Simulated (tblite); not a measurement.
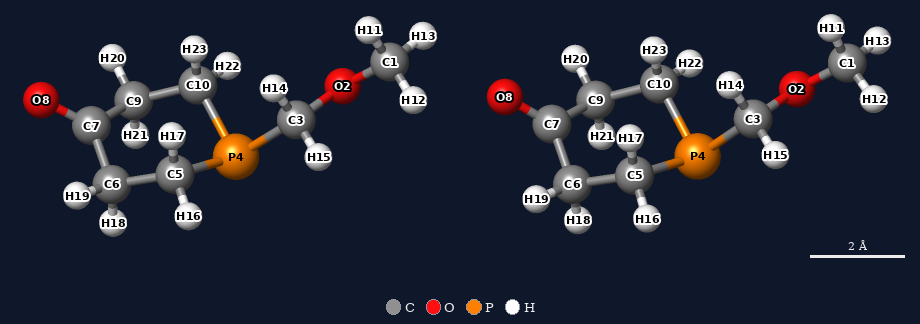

Two geometries of C₇H₁₃O₂P, drawn at one scale. One is the start of a relaxation, the other its converged end. A ball-and-stick model, seen from a free direction.

The calculation used GFN2-xTB geometry optimisation, gas phase (tblite 0.8.0). 

Q: Which geometry has the lower energy?

A: The right one is the relaxed one. The atom that moves furthest after the best rigid fit is H13 (0.30 Å). By element the largest moves are H 0.30 Å, C 0.16 Å, O 0.14 Å, P 0.06 Å. Some distances before and after: C1–O2 1.437 → 1.405 Å, C7–O8 1.234 → 1.205 Å, O2–C3 1.427 → 1.404 Å, C3–H15 1.083 → 1.102 Å. Among the angles between lasting bonds that change: O2–C3–P4 113.2° → 104.4°, C10–C9–H21 112.6° → 109.5°, C5–C6–H18 112.4° → 109.4°. Over 49 geometry steps the energy falls by 3.90 kcal/mol. Cost: 0.44 s on 1 thread of Arm Neoverse V1, on a shared host.
